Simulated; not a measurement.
# Cs on Ru(0001): change of the work function, part 2 of 3

Wanted: Δφ(θ) for Cs/Ru(0001), starting from the fcc site.

Plane-wave DFT, PBE, built-in PAW.

So far, work function, upper face (eV): step 2 (the clean slab) 5.05.

### Step 3. The covered slab, k-mesh 4×4×1, coverage 0.111 ML

System of this step: Cs/Ru(0001). The cell holds 37 atoms: 36 Ru and 1 Cs. Its edges and angles: a = 8.100 Å, b = 8.100 Å, c = 28.084 Å, α = 90.0°, β = 90.0°, γ = 60.0°. Vacuum lies along c.

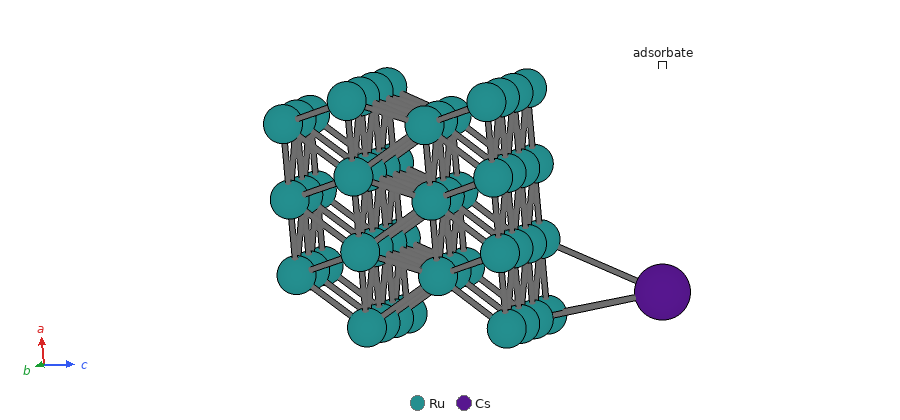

The cell of this step (ruthenium teal, caesium purple). Some periodic images of atoms are drawn too.

The clean slab as it ended is repeated in the plane and the adsorbate is set on one face; the cell's size fixes the coverage, and the k-mesh shrinks with it to keep the sampling density about even. Adsorbate and upper layers relax, since the dipole depends on the height.

input.yaml

```yaml
crystal:
  lattice:
    - [8.1, 0.0, 0.0]
    - [4.05, 7.0148057706, 0.0]
    - [0.0, 0.0, 28.0835078158]
  atoms:
    - { symbol: Ru, position: [0.2222222222, 0.2222222222, 0.3204727863] }
    - { symbol: Ru, position: [0.0, 0.0, 0.3966171204] }
    - { symbol: Ru, position: [0.2222222222, 0.2222222222, 0.4734518508] }
    - { symbol: Ru, position: [0.0, 0.0, 0.5476989326] }
    - { symbol: Ru, position: [0.2222222222, 0.5555555556, 0.3204727863] }
    - { symbol: Ru, position: [0.0, 0.3333333333, 0.3966171204] }
    - { symbol: Ru, position: [0.2222222222, 0.5555555556, 0.4734518508] }
    - { symbol: Ru, position: [0.0, 0.3333333333, 0.5476989326] }
    - { symbol: Ru, position: [0.2222222222, 0.8888888889, 0.3204727863] }
    - { symbol: Ru, position: [0.0, 0.6666666667, 0.3966171204] }
    - { symbol: Ru, position: [0.2222222222, 0.8888888889, 0.4734518508] }
    - { symbol: Ru, position: [0.0, 0.6666666667, 0.5476989326] }
    - { symbol: Ru, position: [0.5555555556, 0.2222222222, 0.3204727863] }
    - { symbol: Ru, position: [0.3333333333, 0.0, 0.3966171204] }
    - { symbol: Ru, position: [0.5555555556, 0.2222222222, 0.4734518508] }
    - { symbol: Ru, position: [0.3333333333, 0.0, 0.5476989326] }
    - { symbol: Ru, position: [0.5555555556, 0.5555555556, 0.3204727863] }
    - { symbol: Ru, position: [0.3333333333, 0.3333333333, 0.3966171204] }
    - { symbol: Ru, position: [0.5555555556, 0.5555555556, 0.4734518508] }
    - { symbol: Ru, position: [0.3333333333, 0.3333333333, 0.5476989326] }
    - { symbol: Ru, position: [0.5555555556, 0.8888888889, 0.3204727863] }
    - { symbol: Ru, position: [0.3333333333, 0.6666666667, 0.3966171204] }
    - { symbol: Ru, position: [0.5555555556, 0.8888888889, 0.4734518508] }
    - { symbol: Ru, position: [0.3333333333, 0.6666666667, 0.5476989326] }
    - { symbol: Ru, position: [0.8888888889, 0.2222222222, 0.3204727863] }
    - { symbol: Ru, position: [0.6666666667, 0.0, 0.3966171204] }
    - { symbol: Ru, position: [0.8888888889, 0.2222222222, 0.4734518508] }
    - { symbol: Ru, position: [0.6666666667, 0.0, 0.5476989326] }
    - { symbol: Ru, position: [0.8888888889, 0.5555555556, 0.3204727863] }
    - { symbol: Ru, position: [0.6666666667, 0.3333333333, 0.3966171204] }
    - { symbol: Ru, position: [0.8888888889, 0.5555555556, 0.4734518508] }
    - { symbol: Ru, position: [0.6666666667, 0.3333333333, 0.5476989326] }
    - { symbol: Ru, position: [0.8888888889, 0.8888888889, 0.3204727863] }
    - { symbol: Ru, position: [0.6666666667, 0.6666666667, 0.3966171204] }
    - { symbol: Ru, position: [0.8888888889, 0.8888888889, 0.4734518508] }
    - { symbol: Ru, position: [0.6666666667, 0.6666666667, 0.5476989326] }
    - { symbol: Cs, position: [0.1111111111, 0.1111111111, 0.6795272137] }
kpoints:
  mp_grid: { grid: [4, 4, 1] }
hamiltonian:
  xc: pbe
scf:
  occupations: { method: fermi_dirac, width: 0.1 }
  convergence: { dr2_threshold: 1.0e-08 }
efield:
  axis: 3
  dipole_correction: true
  ramp_position: 0.97
  ramp_width: 0.06
relax:
  f_tol: 0.02
  max_steps: 60
  constraints:
    - { sites: [0, 1, 4, 5, 8, 9, 12, 13, 16, 17, 20, 21, 24, 25, 28, 29, 32, 33] }
output:
  write_potential: true
  write_density: true
  volumetric_format: npy
```

Started as:

```bash
$ dft run input.yaml --threads 4 --pin off --max-ram 16384MiB --backend cpu --events-out ev --progress --plain --runs-dir out
```

Numbers of over 12 decimals in the logs are rounded to 6 here.

What it wrote:

```text
[...]
Crystal: 37 atoms, lattice volume = 1595.703 Å³
Basis set: ecut = 420 eV, 31251 PW (Γ), exchange–correlation on 120×120×384 points (8 copies of the dense FFT grid, shifted against one another)
Bands: 351, of which v1, the nominal top of the filled ones, is band 293 counted from 1 (292 counted from 0)
Symmetry: 6 space group operations
[...]
k-points: 4 of 16 (time reversal used)
[...]
SCF iter   1: F=—  HF=-217288.804880 eV  |F-HF|=—  |Δ(HF+E_count)|=         —  Δρ=1.50e-2  dr2=1.12e2  ethr=1.77e-3  p=1.667 e·Å  D=1.89e-1 V/Å  ΔV_dip=-5.31 eV  dr2_dipole=8.54e1  V_vac-E_F(+/−)=-0.37/4.94 eV  ⟨swp⟩=7.8  Hψ=5617  notcnv=0
[...]
SCF iter  14: F=-217286.831724 eV  HF=-217286.831724 eV  |F-HF|=4.48e-9  |Δ(HF+E_count)|=   1.05e-8  Δρ=2.35e-7  dr2=4.33e-9  ethr=1.71e-12  p=1.190 e·Å  D=1.35e-1 V/Å  ΔV_dip=-3.79 eV  dr2_dipole=1.36e-9  V_vac-E_F(+/−)=1.30/5.09 eV  ⟨swp⟩=9.5  Hψ=9330  notcnv=0
SCF 1 converged in 14 iterations: F = -217286.831724 eV  dr2 = 4.33e-9
[...]
relax step   1: F+E_penalty+E_count = -217286.83172441 eV  Δ(F+E_penalty+E_count) = +0.000e0 eV  max|allowed force component| = 6.843e-1 eV/Å  Δτ_max = 0.0000 Å  (14 SCF iters, accepted)
[...]
SCF iter   8: F=-217286.907935 eV  HF=-217286.907935 eV  |F-HF|=1.58e-8  |Δ(HF+E_count)|=   3.62e-8  Δρ=5.42e-7  dr2=9.47e-9  ethr=1.71e-12  p=1.158 e·Å  D=1.31e-1 V/Å  ΔV_dip=-3.69 eV  dr2_dipole=1.08e-9  V_vac-E_F(+/−)=1.40/5.09 eV  ⟨swp⟩=11.0  Hψ=10464  notcnv=0
SCF 2 converged in 8 iterations: F = -217286.907935 eV  dr2 = 9.47e-9
[...]
relax step   2: F+E_penalty+E_count = -217286.90793522 eV  Δ(F+E_penalty+E_count) = -7.621e-2 eV  max|allowed force component| = 5.762e-1 eV/Å  Δτ_max = 0.1221 Å  (8 SCF iters, accepted)
SCF iter   1: F=—  HF=-217287.000823 eV  |F-HF|=—  |Δ(HF+E_count)|=         —  Δρ=1.85e-3  dr2=3.45e-1  ethr=1.54e-4  p=1.158 e·Å  D=1.31e-1 V/Å  ΔV_dip=-3.69 eV  dr2_dipole=9.85e-2  V_vac-E_F(+/−)=1.41/5.10 eV  ⟨swp⟩=5.5  Hψ=3199  notcnv=0
[...]
SCF iter   9: F=-217286.996480 eV  HF=-217286.996480 eV  |F-HF|=7.31e-9  |Δ(HF+E_count)|=   5.87e-8  Δρ=4.38e-7  dr2=5.48e-9  ethr=1.71e-12  p=1.077 e·Å  D=1.22e-1 V/Å  ΔV_dip=-3.43 eV  dr2_dipole=5.31e-10  V_vac-E_F(+/−)=1.66/5.09 eV  ⟨swp⟩=10.5  Hψ=10186  notcnv=0
SCF 3 converged in 9 iterations: F = -217286.996480 eV  dr2 = 5.48e-9
[...]
relax step   3: F+E_penalty+E_count = -217286.99648036 eV  Δ(F+E_penalty+E_count) = -8.855e-2 eV  max|allowed force component| = 2.732e-1 eV/Å  Δτ_max = 0.1930 Å  (9 SCF iters, accepted)
[...]
relax step   4: F+E_penalty+E_count = -217287.01641861 eV  Δ(F+E_penalty+E_count) = -1.994e-2 eV  max|allowed force component| = 9.481e-2 eV/Å  Δτ_max = 0.1948 Å  (10 SCF iters, accepted)
[...]
relax step   5: F+E_penalty+E_count = -217287.01859433 eV  Δ(F+E_penalty+E_count) = -2.176e-3 eV  max|allowed force component| = 2.676e-2 eV/Å  Δτ_max = 0.0336 Å  (8 SCF iters, accepted)
SCF iter   1: F=—  HF=-217287.015633 eV  |F-HF|=—  |Δ(HF+E_count)|=         —  Δρ=1.60e-4  dr2=3.29e-3  ethr=5.77e-7  p=1.007 e·Å  D=1.14e-1 V/Å  ΔV_dip=-3.21 eV  dr2_dipole=1.05e-3  V_vac-E_F(+/−)=1.89/5.10 eV  ⟨swp⟩=2.8  Hψ=2544  notcnv=0  defer=2
[...]
SCF iter   7: F=-217287.018777 eV  HF=-217287.018777 eV  |F-HF|=2.10e-9  |Δ(HF+E_count)|=   1.91e-8  Δρ=2.30e-7  dr2=1.69e-9  ethr=1.71e-12  p=1.013 e·Å  D=1.15e-1 V/Å  ΔV_dip=-3.23 eV  dr2_dipole=3.49e-10  V_vac-E_F(+/−)=1.87/5.10 eV  ⟨swp⟩=9.8  Hψ=9298  notcnv=0
SCF 6 converged in 7 iterations: F = -217287.018777 eV  dr2 = 1.69e-9
[...]
relax step   6: F+E_penalty+E_count = -217287.01877659 eV  Δ(F+E_penalty+E_count) = -1.823e-4 eV  max|allowed force component| = 3.462e-3 eV/Å  Δτ_max = 0.0112 Å  (7 SCF iters, accepted)
NSCF: frozen V_eff on 4 k-points
[...]
WARN: The output density's exchange-correlation potential varies sharply where the density is thin. Do not read a vacuum level from v_tot or v_xc, or from such a field of the output density. On a cell that repeats whose density bears no net charge and no dipole along the vacuum's axis use v_es (v_loc + v_h of the components); under efield.dipole_correction with no amplitude use v_es + v_field, which holds any externa [...]
SCF converged after 7 iterations
Free energy (F): -217287.018777 eV
[...]
Internal energy: -217285.625055 eV  (E = F + TS)
E sigma→0 (E₀):  -217286.321916 eV
Entropy (-TS):   -1.393721 eV (-37.668 meV/atom)
Fermi energy:    5.148559 eV
Dipole field:    D = 0.114862 V/Å  (p = 1.012905 e·Å, saw-weighted, corrected)
Work function:   Φ+ = 1.8699 eV   Φ− = 5.0957 eV
[...]
--- Forces (eV/Å), atoms counted from 1 ---
  atom   1  Ru    -0.00229128    -0.00132287     0.44826775
  atom   2  Ru    -0.00489881    -0.00282833    -0.45214047
  atom   3  Ru     0.00076111     0.00043943     0.00132772
  atom   4  Ru     0.00085376     0.00049292     0.00346235
  atom   5  Ru    -0.00150115     0.00086669     0.44617978
  atom   6  Ru    -0.00000000     0.00565666    -0.45214047
  atom   7  Ru     0.00071762    -0.00041432     0.00023681
  atom   8  Ru    -0.00000000    -0.00098584     0.00346235
  atom   9  Ru     0.00000000     0.00264574     0.44826775
  atom  10  Ru     0.01268339    -0.00732276    -0.44750899
  atom  11  Ru    -0.00000000    -0.00087886     0.00132772
  atom  12  Ru     0.00037052    -0.00021392     0.00191298
  atom  13  Ru     0.00000000    -0.00173338     0.44617978
  atom  14  Ru     0.00489881    -0.00282833    -0.45214047
  atom  15  Ru    -0.00000000     0.00082864     0.00023681
  atom  16  Ru    -0.00085376     0.00049292     0.00346235
  atom  17  Ru     0.00150115     0.00086669     0.44617978
  atom  18  Ru     0.02785515     0.01608218    -0.44644789
  atom  19  Ru    -0.00071762    -0.00041432     0.00023681
  atom  20  Ru    -0.00209478    -0.00120942     0.00076601
  atom  21  Ru     0.00688757    -0.00397654     0.44453153
  atom  22  Ru    -0.00000000    -0.03216436    -0.44644789
  atom  23  Ru    -0.00018542     0.00010705     0.00006148
  atom  24  Ru     0.00000000     0.00241885     0.00076601
  atom  25  Ru     0.00229128    -0.00132287     0.44826775
  atom  26  Ru     0.00000000     0.01464552    -0.44750899
  atom  27  Ru    -0.00076111     0.00043943     0.00132772
  atom  28  Ru     0.00000000     0.00042783     0.00191298
  atom  29  Ru     0.00000000     0.00795308     0.44453153
  atom  30  Ru    -0.02785515     0.01608218    -0.44644789
  atom  31  Ru     0.00000000    -0.00021410     0.00006148
  atom  32  Ru     0.00209478    -0.00120942     0.00076601
  atom  33  Ru    -0.00688757    -0.00397654     0.44453153
  atom  34  Ru    -0.01268339    -0.00732276    -0.44750899
  atom  35  Ru     0.00018542     0.00010705     0.00006148
  atom  36  Ru    -0.00037052    -0.00021392     0.00191298
  atom  37  Cs     0.00000000    -0.00000000    -0.00195221
  max |Σ_I F_I| component: 5.07e-6 eV/Å
--- Band table (eV) ---
  k-point 0: bands = [... 289 lower, 5.4487, 5.4609, 5.4629, 5.4654, 5.4654, 5.4708, 5.4708, 5.5012, ... 54 higher]
  k-point 1: bands = [... 289 lower, 5.0824, 5.1008, 5.1016, 5.1071, 5.2503, 5.2643, 5.3119, 5.3742, ... 54 higher]
  k-point 2: bands = [... 289 lower, 4.8475, 4.8608, 4.8727, 5.1677, 5.1734, 5.3125, 5.3154, 5.3746, ... 54 higher]
  k-point 3: bands = [... 289 lower, 4.8579, 4.9703, 5.0005, 5.0072, 5.1638, 5.2025, 5.2124, 5.2576, ... 54 higher]
--- Relaxed structure (6 steps of the walk, 6 accepted, 0 SCFs on fresh bases) ---
  F+E_penalty+E_count = -217287.01877659 eV   max|allowed force component| = 3.462e-3 eV/Å
  atoms:
    - { symbol: Ru, position: [0.222222, 0.222222, 0.320473] }
    - { symbol: Ru, position: [1.1111101403313758e-11, 1.1111101403313757e-11, 0.396617] }
    - { symbol: Ru, position: [0.222354, 0.222354, 0.473121] }
    - { symbol: Ru, position: [-0.000582634, -0.000582634, 0.547445] }
    - { symbol: Ru, position: [0.222222, 0.555556, 0.320473] }
    - { symbol: Ru, position: [1.1111139786024182e-11, 0.333333, 0.396617] }
    - { symbol: Ru, position: [0.222213, 0.555560, 0.473371] }
    - { symbol: Ru, position: [-0.000582634, 0.334499, 0.547445] }
    - { symbol: Ru, position: [0.222222, 0.888889, 0.320473] }
    - { symbol: Ru, position: [-2.2222168549745902e-11, 0.666667, 0.396617] }
    - { symbol: Ru, position: [0.222354, 0.888626, 0.473121] }
    - { symbol: Ru, position: [0.000132955, 0.666600, 0.547933] }
    - { symbol: Ru, position: [0.555556, 0.222222, 0.320473] }
    - { symbol: Ru, position: [0.333333, 1.1111101403313757e-11, 0.396617] }
    - { symbol: Ru, position: [0.555560, 0.222213, 0.473371] }
    - { symbol: Ru, position: [0.334499, -0.000582634, 0.547445] }
    - { symbol: Ru, position: [0.555556, 0.555556, 0.320473] }
    - { symbol: Ru, position: [0.333333, 0.333333, 0.396617] }
    - { symbol: Ru, position: [0.555560, 0.555560, 0.473371] }
    - { symbol: Ru, position: [0.333118, 0.333118, 0.547933] }
    - { symbol: Ru, position: [0.555556, 0.888889, 0.320473] }
    - { symbol: Ru, position: [0.333333, 0.666667, 0.396617] }
    - { symbol: Ru, position: [0.555770, 0.888782, 0.473222] }
    - { symbol: Ru, position: [0.333118, 0.667097, 0.547933] }
    - { symbol: Ru, position: [0.888889, 0.222222, 0.320473] }
    - { symbol: Ru, position: [0.666667, -2.2222234688031943e-11, 0.396617] }
    - { symbol: Ru, position: [0.888626, 0.222354, 0.473121] }
    - { symbol: Ru, position: [0.666600, 0.000132955, 0.547933] }
    - { symbol: Ru, position: [0.888889, 0.555556, 0.320473] }
    - { symbol: Ru, position: [0.666667, 0.333333, 0.396617] }
    - { symbol: Ru, position: [0.888782, 0.555770, 0.473222] }
    - { symbol: Ru, position: [0.667097, 0.333118, 0.547933] }
    - { symbol: Ru, position: [0.888889, 0.888889, 0.320473] }
    - { symbol: Ru, position: [0.666667, 0.666667, 0.396617] }
    - { symbol: Ru, position: [0.888782, 0.888782, 0.473222] }
    - { symbol: Ru, position: [0.666600, 0.666600, 0.547933] }
    - { symbol: Cs, position: [0.111111, 0.111111, 0.662966] }
```

Run time: 13 min. Hardware: 4 threads of Arm Neoverse V1, shared host; peak memory 9.3 GiB; 39 min of CPU time.

Step by step:

| step | energy less that of the first step (eV) | largest force component (eV/Å) |
| --- | --- | --- |
| 1 | 0.0000 | 0.6843 |
| 2 | -0.0762 | 0.5762 |
| 3 | -0.1648 | 0.2732 |
| 4 | -0.1847 | 0.0948 |
| 5 | -0.1869 | 0.0268 |
| 6 | -0.1871 | 0.0035 |

Forces are held to the 6 operations that the run works with; a distortion that breaks them can't arise in this run.

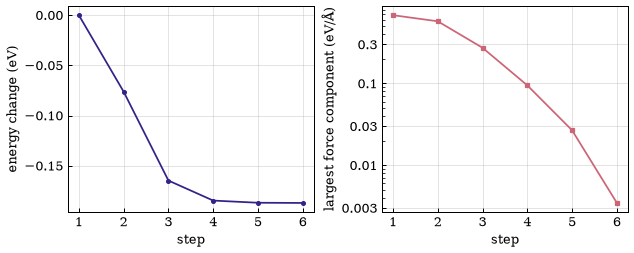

Energy and largest force along the relaxation.

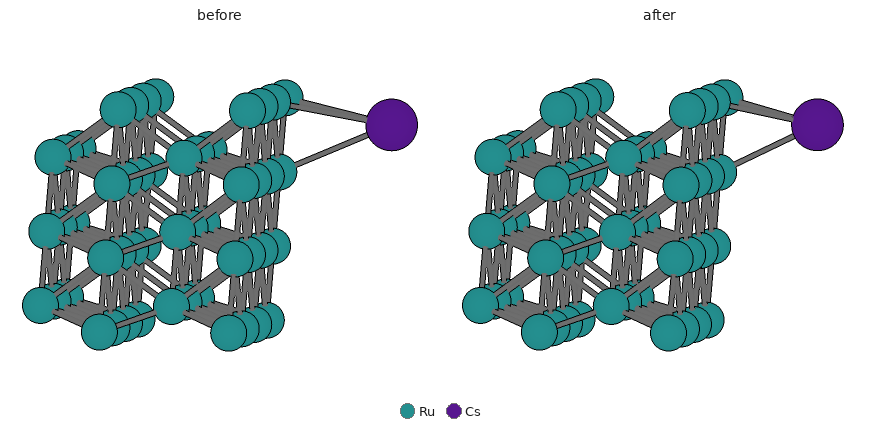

Before and after, at one scale.

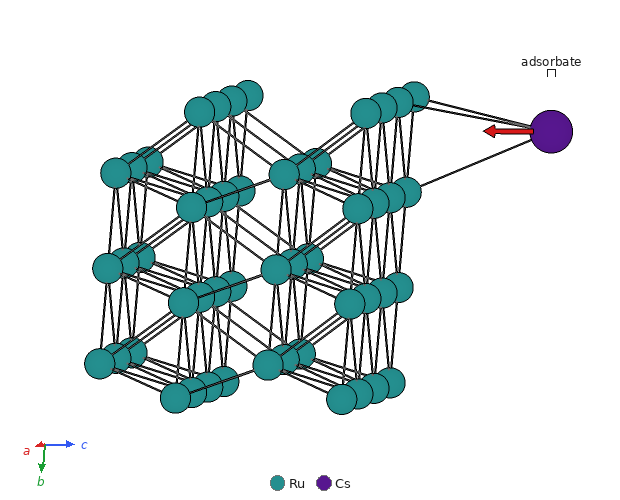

Displacements in the relaxation, exaggerated; the longest in the cell stands for 0.47 Å. Some periodic images of atoms are drawn too.

The atoms that moved most (Å):

```csv
atom,dx,dy,dz,length
Cs37,0.000,0.000,-0.465,0.465
Ru4,-0.007,-0.004,-0.007,0.011
Ru8,0.000,0.008,-0.007,0.011
Ru16,0.007,-0.004,-0.007,0.011
Ru3,0.002,0.001,-0.009,0.009
Ru11,0.000,-0.002,-0.009,0.009
Ru27,-0.002,0.001,-0.009,0.009
Ru32,0.003,-0.002,0.007,0.007
```

The relaxed structure:

```xyz
37
Lattice="8.1000 0.0000 0.0000 4.0500 7.0148 0.0000 0.0000 0.0000 28.0835" Properties=species:S:1:pos:R:3
Ru    2.7000    1.5588    9.0000
Ru    0.0000    0.0000   11.1384
Ru    2.7016    1.5598   13.2869
Ru   -0.0071   -0.0041   15.3742
Ru    4.0500    3.8971    9.0000
Ru    1.3500    2.3383   11.1384
Ru    4.0499    3.8971   13.2939
Ru    1.3500    2.3464   15.3742
Ru    5.4000    6.2354    9.0000
Ru    2.7000    4.6765   11.1384
Ru    5.4000    6.2335   13.2869
Ru    2.7008    4.6761   15.3879
Ru    5.4000    1.5588    9.0000
Ru    2.7000    0.0000   11.1384
Ru    5.4000    1.5588   13.2939
Ru    2.7071   -0.0041   15.3742
Ru    6.7500    3.8971    9.0000
Ru    4.0500    2.3383   11.1384
Ru    6.7501    3.8971   13.2939
Ru    4.0474    2.3368   15.3879
Ru    8.1000    6.2354    9.0000
Ru    5.4000    4.6765   11.1384
Ru    8.1013    6.2346   13.2897
Ru    5.4000    4.6796   15.3879
Ru    8.1000    1.5588    9.0000
Ru    5.4000    0.0000   11.1384
Ru    8.0984    1.5598   13.2869
Ru    5.4000    0.0009   15.3879
Ru    9.4500    3.8971    9.0000
Ru    6.7500    2.3383   11.1384
Ru    9.4500    3.8986   13.2897
Ru    6.7526    2.3368   15.3879
Ru   10.8000    6.2354    9.0000
Ru    8.1000    4.6765   11.1384
Ru   10.7987    6.2346   13.2897
Ru    8.0992    4.6761   15.3879
Cs    1.3500    0.7794   18.6184
```

Numbers from this step:

| Quantity | Value |
| --- | --- |
| energy at zero smearing | -217286.3219 eV |
| work function, upper face | 1.870 eV |
| work function, lower face | 5.096 eV |
| dipole along the normal | 1.013 e·Å |
| step between the vacuum levels | -3.226 eV |

Running mean over 2.138 Å of the planar mean; the ramp of the sawtooth is left out. Electron's electrostatic potential energy less the Fermi level against z:

| z (Å) | electron's electrostatic potential energy less the Fermi level (eV) |
| --- | --- |
| 4 | 5.10 |
| 6 | 5.01 |
| 8 | -6.25 |
| 10 | -14.6 |
| 12 | -14.7 |
| 14 | -15.3 |
| 16 | -11.4 |
| 18 | 1.74 |
| 20 | 1.34 |
| 22 | 1.86 |
| 24 | 1.87 |

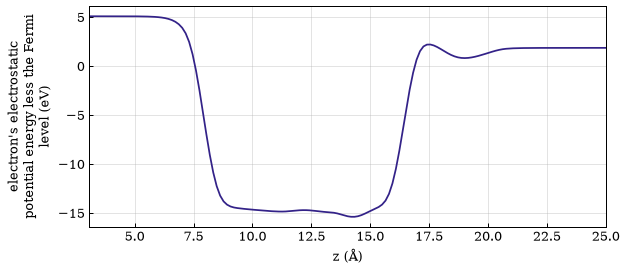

Electron's electrostatic potential energy less the Fermi level against z.

The relaxation took 6 steps and lowered the energy by 0.19 eV; the largest force on the free atoms ends at 0.0035 eV/Å.

The covered face has 1.87 eV, -3.18 eV against the clean one; the bare back face has moved by +0.02 eV, a measure of how thin the slab is.

(Part 2 of 3 ends here.)

[Logs are printed without paths, hosts, clocks, repeated set-up lines and the standing remarks that a program may print on its own settings, such as how far it seeks lower states.]

[Hosts, paths, dates, database ids (printed as entryN), source tags and the programs' standing remarks are cut or masked in the printed files.]

[Maps of the electrostatic potential energy from the program leave out the sawtooth potential of an applied field or a dipole correction, so their vacuum need not be flat; planar profiles and work functions include it.]
